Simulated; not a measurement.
**What a change does: single-point calculation on CH₅AlBO**

System: CH₅AlBO, charge +1, SMILES [BH2][AlH][CH+]O.
Method of run 1: RKS PBE-D4/def2-TZVPP.

The geometry comes from this level: PBE0-D4/def2-TZVP. Text and figures count atoms from 1; the logs count them from 0 in places.

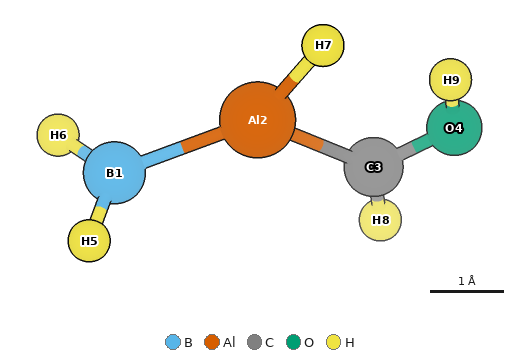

**Figure 1.** The structure as given in the input (ball-and-stick view, seen at a tilt; atoms are numbered from 1 in the order of the input). Sticks mark near contacts.

### Input file, run 1
```yaml
crystal:
  periodic: [false, false, false]
  atoms:
    - {symbol: B, position_ang: [-0.340104, 2.250783, 0.404488]}
    - {symbol: Al, position_ang: [-0.083699, 0.368757, -0.528063]}
    - {symbol: C, position_ang: [0.255354, -1.433257, 0.512825]}
    - {symbol: O, position_ang: [0.383599, -2.466717, -0.195701]}
    - {symbol: H, position_ang: [0.599922, 2.952196, 0.615927]}
    - {symbol: H, position_ang: [-1.426275, 2.619894, 0.727621]}
    - {symbol: H, position_ang: [-0.041847, -0.335357, -1.954059]}
    - {symbol: H, position_ang: [0.349953, -1.692010, 1.574209]}
    - {symbol: H, position_ang: [0.303097, -2.264288, -1.157247]}
basis:
  gaussian: {orbitals: def2-TZVPP}
total_charge: 1
hamiltonian: {xc: pbe, dispersion: d4}
```

Command:
```bash
dft run in.yaml --threads 2 --pin off --events-out ev --progress --plain --max-ram 4352MiB
```

Hardware: 2 threads of Intel Xeon @ 2.50GHz, 11 GiB of memory available, shared host.

### Output (run 1)
```
Functional definition: PBE
  parameter kappa = 0.804
  parameter beta = 0.06672455060314922
  exchange = pbe_x(kappa = kappa, mu = beta*pi^2/3)
  correlation = pbe_c(beta = beta)
1064 factors; their error is unknown
mean field evaluation 1: about -10409.7230 eV, gradient 7.7e1 eV
mean field evaluation 2: about -10374.5177 eV, gradient 1.5e2 eV
mean field evaluation 4: about -10421.1233 eV, gradient 1.3e1 eV
mean field evaluation 8: about -10421.5187 eV, gradient 2.9e-1 eV
mean field evaluation 16: about -10421.4992 eV, gradient 1.9e-4 eV
mean field -10421.49916060 eV, -382.9830302062 hartree, gradient 4.6e-5 eV, S^2 0.000000; 0 other end points of the search recorded, 0 dependent functions left out
reference -10421.49920858 eV, -382.9830319696 hartree; 18, 18 occupied and 187, 187 virtual orbitals, 1064 factors
Total energy: -10421.61093710 eV, -382.9871379169 hartree
```

For run 2 the input was changed thus:
```diff
-    - {symbol: B, position_ang: [-0.340104, 2.250783, 0.404488]}
-    - {symbol: Al, position_ang: [-0.083699, 0.368757, -0.528063]}
-    - {symbol: C, position_ang: [0.255354, -1.433257, 0.512825]}
-    - {symbol: O, position_ang: [0.383599, -2.466717, -0.195701]}
-    - {symbol: H, position_ang: [0.599922, 2.952196, 0.615927]}
-    - {symbol: H, position_ang: [-1.426275, 2.619894, 0.727621]}
-    - {symbol: H, position_ang: [-0.041847, -0.335357, -1.954059]}
-    - {symbol: H, position_ang: [0.349953, -1.692010, 1.574209]}
-    - {symbol: H, position_ang: [0.303097, -2.264288, -1.157247]}
+    - {symbol: B, position_ang: [-0.337100, 2.243976, 0.443179]}
+    - {symbol: Al, position_ang: [-0.085964, 0.377719, -0.521990]}
+    - {symbol: C, position_ang: [0.254201, -1.441868, 0.487642]}
+    - {symbol: O, position_ang: [0.382383, -2.463516, -0.237893]}
+    - {symbol: H, position_ang: [0.605521, 2.936971, 0.670647]}
+    - {symbol: H, position_ang: [-1.422434, 2.612981, 0.769365]}
+    - {symbol: H, position_ang: [-0.047290, -0.302693, -1.959578]}
+    - {symbol: H, position_ang: [0.349784, -1.718147, 1.544578]}
+    - {symbol: H, position_ang: [0.300898, -2.245423, -1.195950]}
```

How does run 2 compare with run 1?

The energy is the same within 0.01 kcal/mol.

### Output (run 2)
```
Functional definition: PBE
  parameter kappa = 0.804
  parameter beta = 0.06672455060314922
  exchange = pbe_x(kappa = kappa, mu = beta*pi^2/3)
  correlation = pbe_c(beta = beta)
1064 factors; their error is unknown
mean field evaluation 1: about -10409.7232 eV, gradient 7.7e1 eV
mean field evaluation 2: about -10374.5118 eV, gradient 1.5e2 eV
mean field evaluation 4: about -10421.1233 eV, gradient 1.3e1 eV
mean field evaluation 8: about -10421.5188 eV, gradient 2.9e-1 eV
mean field evaluation 16: about -10421.4993 eV, gradient 1.9e-4 eV
mean field -10421.49926565 eV, -382.9830340666 hartree, gradient 4.6e-5 eV, S^2 0.000000; 0 other end points of the search recorded, 0 dependent functions left out
reference -10421.49931363 eV, -382.9830358301 hartree; 18, 18 occupied and 187, 187 virtual orbitals, 1064 factors
Total energy: -10421.61103807 eV, -382.9871416272 hartree
```

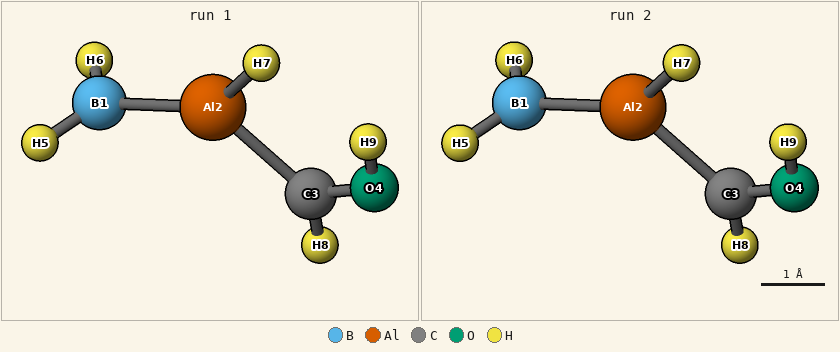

**Figure 2.** The two input geometries at one scale (ball-and-stick view, seen at a tilt). H5 moves most after the best rigid fit: 0.006 Å. By element the largest moves are H 0.006 Å, Al 0.002 Å, O 0.002 Å, C 0.001 Å. B stays in place.

### The two runs side by side

```tsv
quantity	run 1	run 2
outcome	converged	converged
total energy (hartree)	−382.987138	−382.987142
basis functions	205	205
wall time (shared host)	3.6 s	3.6 s
```
